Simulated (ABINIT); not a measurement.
**Phonon calculation of BBr$_{2}$ (part 1 of 2)**

The run: phonon calculation of BBr$_{2}$ (3 atoms in the cell). Method and program: Kohn-Sham DFT of a periodic cell, PBE with D3(BJ), SG15 NC PBE v1.2, no spin polarisation (ABINIT 10.8.3).

The structure was made by swapping elements on the sites of another compound; it need not be a known phase.

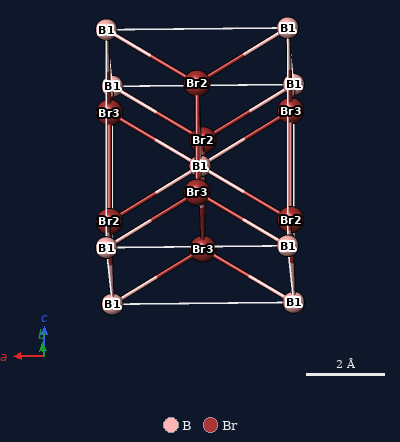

The structure as given in the input (ball-and-stick view of the cell 2 times as large as that of the calculation, set on its symmetry axes, seen at an oblique angle; atoms are numbered from 1 in the order of the input). Near neighbours in the crystal (not all of them lie inside the picture): B has 8 Br at 2.77 Å; Br has 4 B at 2.77 Å and 2 Br at 2.96 Å.

**Input file**
```
# Datasets
ndtset 2

# Pseudopotentials
pp_dirpath "./"
pseudos "B_ONCV_PBE-1.2.upf, Br_ONCV_PBE-1.2.upf"

# Structure
acell 4.4410479502 4.4410479502 4.4410479502 Angstrom
rprim
    -0.5272297521     0.5272297521     0.6663764529
     0.5272297521    -0.5272297521     0.6663764529
     0.5272297521     0.5272297521    -0.6663764529
ntypat 2
znucl 5 35
natom 3
typat 1 2 2
xred
            0.0            0.0            0.0
            3/4            1/4            1/2
            1/4            3/4            1/2

# Plane-wave basis
ecut 22.0

# k points
ngkpt 6 6 6
nshiftk 1
shiftk 0.0 0.0 0.0

# Exchange and correlation
ixc 11
vdw_xc 7

# Bands and occupations
nband 17
occopt 3
tsmear 0.00183747

# SCF cycle
nstep 80
diemac 5.0

# Output
prteig 0
prtebands 0
prtwf 0
prtden 0
prtpot 0

# Dataset 1: ground state
kptopt1 1
tolvrs1 1.0e-15
prtwf1 1
tolwfr1 1.0e-14
nbdbuf1 4
nline1 6

# Dataset 2: response at q = 0 to atomic displacements
rfphon2 1
rfatpol2 1 3
rfdir2 1 1 1
getwfk2 1
kptopt2 2
nqpt2 1
qpt2 0.0 0.0 0.0
tolvrs2 1.0e-5
```

**File mrgddb.in**
```
merged_DDB
BBr2
2
runo_DS1_DDB
runo_DS2_DDB
```

**File anaddb.abi**
```
ddb_filepath "merged_DDB"
output_file "anaddb.abo"
outdata_prefix "ana"
asr 2
chneut 0
dipdip 0
dieflag 0
enunit 0
eivec 1
nph1l 1
qph1l 0.0 0.0 0.0 1.0
```

Command:
```bash
mpirun --bind-to none -np 4 abinit run.abi > log 2>&1
mrgddb < mrgddb.in > mrgddb.log 2>&1
anaddb anaddb.abi > anaddb.log 2>&1
```

**Output**
```
.Version 10.8.3 of ABINIT
 DATASET    1 : space group I4/m m m (#139); Bravais tI (body-center tetrag.)
================================================================================
 Values of the parameters that define the memory need for DATASET  1.
     intxc =       0    ionmov =       0      iscf =       7    lmnmax =       6
     lnmax =       6     mgfft =      36  mpssoang =       3    mqgrid =    3001
     natom =       3  nloc_mem =       1    nspden =       1   nspinor =       1
    nsppol =       1      nsym =      16    n1xccc =       0    ntypat =       2
    occopt =       3   xclevel =       2
       mpw =        2180          nfft =       46656          nkpt =          30
================================================================================
================================================================================

 DATASET    2 : space group I4/m m m (#139); Bravais tI (body-center tetrag.)
================================================================================
 Values of the parameters that define the memory need for DATASET  2 (RF).
     intxc =       0      iscf =       7    lmnmax =       6     lnmax =       6
     mgfft =      36  mpssoang =       3    mqgrid =    3001     natom =       3
  nloc_mem =       1    nspden =       1   nspinor =       1    nsppol =       1
      nsym =      16    n1xccc =       0    ntypat =       2    occopt =       3
   xclevel =       2
      nfft =       46656          nkpt =         112
================================================================================
================================================================================

--------------------------------------------------------------------------------
------------- Echo of variables that govern the present computation ------------
--------------------------------------------------------------------------------
 -outvars: echo values of preprocessed input variables --------
            acell      8.3923643379E+00  8.3923643379E+00  8.3923643379E+00 Bohr
              amu      1.08110000E+01  7.99040000E+01
           diemac      5.00000000E+00
             ecut      2.20000000E+01 Hartree
           getwfk1          0
           getwfk2          1
                       outvar_i_n : Printing only first  50 k-points.
              ixc          11
           jdtset        1    2
                       outvar_i_n : Printing only first  50 k-points.
           kptopt1          1
           kptopt2          2
         kptrlatt        6    0    0      0    6    0      0    0    6
          kptrlen      5.03541860E+01
            natom           3
            nband1         17
            nband2         17
           nbdbuf1          4
           nbdbuf2          2
           ndtset           2
            ngfft          36      36      36
             nkpt1         30
             nkpt2        112
            nline1          6
            nline2          4
             nqpt1          0
             nqpt2          1
            nstep          80
             nsym          16
           ntypat           2
                       prtocc : prtvol=0, do not print more k-points.
           occopt           3
        optdriver1          0
        optdriver2          1
           prtden           0
        prtebands           0
           prteig           0
            prtwf1          1
            prtwf2          0
           rfphon1          0
           rfphon2          1
            rprim     -5.2722975210E-01  5.2722975210E-01  6.6637645290E-01
                       5.2722975210E-01 -5.2722975210E-01  6.6637645290E-01
                       5.2722975210E-01  5.2722975210E-01 -6.6637645290E-01
          spgroup         139
           tolvrs1     1.00000000E-15
           tolvrs2     1.00000000E-05
           tolwfr1     1.00000000E-14
           tolwfr2     0.00000000E+00
           tsmear      1.83747000E-03 Hartree
            typat      1  2  2
           vdw_xc           7
                       outvars : Printing only first  50 k-points.
           xangst      0.0000000000E+00  0.0000000000E+00  0.0000000000E+00
                      -2.3500188930E-16  2.3414526098E+00  1.4797048901E+00
                       2.3414526098E+00  0.0000000000E+00  1.4797048901E+00
            xcart      0.0000000000E+00  0.0000000000E+00  0.0000000000E+00
                      -4.4408920985E-16  4.4247041694E+00  2.7962369895E+00
                       4.4247041694E+00  0.0000000000E+00  2.7962369895E+00
             xred      0.0000000000E+00  0.0000000000E+00  0.0000000000E+00
                       7.5000000000E-01  2.5000000000E-01  5.0000000000E-01
                       2.5000000000E-01  7.5000000000E-01  5.0000000000E-01
            znucl        5.00000   35.00000

================================================================================

 chkinp: Checking input parameters for consistency, jdtset=   1.

 chkinp: Checking input parameters for consistency, jdtset=   2.

================================================================================
== DATASET  1 ==================================================================

--- !DatasetInfo
iteration_state: {dtset: 1, }
dimensions: {natom: 3, nkpt: 30, mband: 17, nsppol: 1, nspinor: 1, nspden: 1, mpw: 2180, }
cutoff_energies: {ecut:  22.0, pawecutdg:  -1.0, }
electrons: {nelect:   1.70000000E+01, charge:   0.00000000E+00, occopt:   3.00000000E+00, tsmear:   1.83747000E-03, }
meta: {optdriver: 0, ionmov: 0, optcell: 0, iscf: 7, paral_kgb: 0, }
...

 Exchange-correlation functional for the present dataset will be:
  GGA: Perdew-Burke-Ernzerhof functional - ixc=11
  J.P.Perdew, K.Burke, M.Ernzerhof, PRL 77, 3865 (1996)

 Real(R)+Recip(G) space primitive vectors, cartesian coordinates (Bohr,Bohr^-1):
 R(1)= -4.4247042  4.4247042  5.5924740  G(1)=  0.0000000  0.1130019  0.0894059
 R(2)=  4.4247042 -4.4247042  5.5924740  G(2)=  0.1130019  0.0000000  0.0894059
 R(3)=  4.4247042  4.4247042 -5.5924740  G(3)=  0.1130019  0.1130019  0.0000000
 Unit cell volume ucvol=  4.3795798E+02 bohr^3
 Angles (23,13,12)=  1.16363059E+02  1.16363059E+02  9.64239801E+01 degrees

 getcut: wavevector=  0.0000  0.0000  0.0000  ngfft=  36  36  36
         ecut(hartree)=     22.000   => boxcut(ratio)=   2.03162

--- Pseudopotential description ------------------------------------------------
- pspini: atom type   1  psp file is ./B_ONCV_PBE-1.2.upf
   5.00000   3.00000  150105                  znucl, zion, pspdat
12 -101130 1 -1 602                           pspcod,pspxc,lmax,lloc,mmax
     nproj     2     2     0

- pspini: atom type   2  psp file is ./Br_ONCV_PBE-1.2.upf
  35.00000   7.00000  150105                  znucl, zion, pspdat
12 -101130 2 -1 602                           pspcod,pspxc,lmax,lloc,mmax
     nproj     2     2     2

   8.77524534E+02                                ecore*ucvol(ha*bohr**3)
--------------------------------------------------------------------------------

================================================================================

--- !BeginCycle
iteration_state: {dtset: 1, }
solver: {iscf: 7, nstep: 80, nline: 6, wfoptalg: 0, }
tolerances: {tolwfr: 1.00E-14, tolvrs: 1.00E-15, }
...

     iter   Etot(hartree)      deltaE(h)  residm     vres2
 ETOT  1  -29.667692036311    -2.967E+01 1.515E-02 9.448E+00
 ETOT  2  -29.681604936675    -1.391E-02 4.591E-06 1.066E+01
 ETOT  3  -29.685004265582    -3.399E-03 5.382E-05 1.843E-01
 ETOT  4  -29.685050472341    -4.621E-05 5.919E-07 5.903E-03
 ETOT  5  -29.685051172951    -7.006E-07 3.659E-08 1.417E-04
 ETOT  6  -29.685051186435    -1.348E-08 8.994E-10 2.201E-05
 ETOT  7  -29.685051187951    -1.517E-09 2.232E-10 3.005E-07
 ETOT  8  -29.685051187993    -4.126E-11 3.162E-12 6.556E-10
 ETOT  9  -29.685051187992     9.237E-14 9.501E-14 2.907E-11
 ETOT 10  -29.685051187993    -1.528E-13 9.909E-15 1.556E-12
 ETOT 11  -29.685051187993    -1.350E-13 9.788E-15 7.113E-14
 ETOT 12  -29.685051187993    -2.451E-13 9.865E-15 5.641E-16

 At SCF step   12  max residual=  9.86E-15 < tolwfr=  1.00E-14 AND vres2   =  5.64E-16 < tolvrs=  1.00E-15 =>converged.

 Cartesian components of stress tensor (hartree/bohr^3)
  sigma(1 1)= -1.04209472E-04  sigma(3 2)=  0.00000000E+00
  sigma(2 2)= -1.04209472E-04  sigma(3 1)=  0.00000000E+00
  sigma(3 3)= -2.29117650E-05  sigma(2 1)=  0.00000000E+00

--- !ResultsGS
iteration_state: {dtset: 1, }
comment   : Summary of ground state results
lattice_vectors:
- [ -4.4247042,   4.4247042,   5.5924740, ]
- [  4.4247042,  -4.4247042,   5.5924740, ]
- [  4.4247042,   4.4247042,  -5.5924740, ]
lattice_lengths: [   8.39236,    8.39236,    8.39236, ]
lattice_angles: [116.363, 116.363,  96.424, ] # degrees, (23, 13, 12)
lattice_volume:   4.3795798E+02
convergence: {deltae: -2.451E-13, res2:  5.641E-16, residm:  9.865E-15, diffor: null, }
etotal    :  -2.96850512E+01
entropy   :   0.00000000E+00
fermie    :   5.63354379E-02
cartesian_stress_tensor: # hartree/bohr^3
- [ -1.04209472E-04,   0.00000000E+00,   0.00000000E+00, ]
- [  0.00000000E+00,  -1.04209472E-04,   0.00000000E+00, ]
- [  0.00000000E+00,   0.00000000E+00,  -2.29117650E-05, ]
pressure_GPa:   2.2687E+00
xred      :
- [  0.0000E+00,   0.0000E+00,   0.0000E+00,  B]
- [  7.5000E-01,   2.5000E-01,   5.0000E-01, Br]
- [  2.5000E-01,   7.5000E-01,   5.0000E-01, Br]
cartesian_forces: # hartree/bohr
- [ -0.00000000E+00,  -0.00000000E+00,  -0.00000000E+00, ]
- [ -0.00000000E+00,  -0.00000000E+00,  -0.00000000E+00, ]
- [ -0.00000000E+00,  -0.00000000E+00,  -0.00000000E+00, ]
force_length_stats: {min:   0.00000000E+00, max:   0.00000000E+00, mean:   0.00000000E+00, }
...

 Integrated electronic density in atomic spheres:
 ------------------------------------------------
 Atom  Sphere_radius  Integrated_density
    1        2.00000          1.69702928
    2        2.00000          4.15399199
    3        2.00000          4.15399199
================================================================================

 ----iterations are completed or convergence reached----

 Mean square residual over all n,k,spin=   48.715E-16; max=  98.646E-16
 reduced coordinates (array xred) for    3 atoms
       0.000000000000      0.000000000000      0.000000000000
       0.750000000000      0.250000000000      0.500000000000
       0.250000000000      0.750000000000      0.500000000000
 rms dE/dt=  0.0000E+00; max dE/dt=  0.0000E+00; dE/dt below (all hartree)
    1       0.000000000000      0.000000000000      0.000000000000
    2       0.000000000000      0.000000000000      0.000000000000
    3       0.000000000000      0.000000000000      0.000000000000

 cartesian coordinates (angstrom) at end:
    1      0.00000000000000     0.00000000000000     0.00000000000000
    2     -0.00000000000000     2.34145260984816     1.47970489010655
    3      2.34145260984816     0.00000000000000     1.47970489010655
```

Timing: the PBE+D3(BJ) phonon run behind this took 92 s of wall time on 4 MPI ranks of Arm Neoverse N1. The host was shared, so the time is rough.
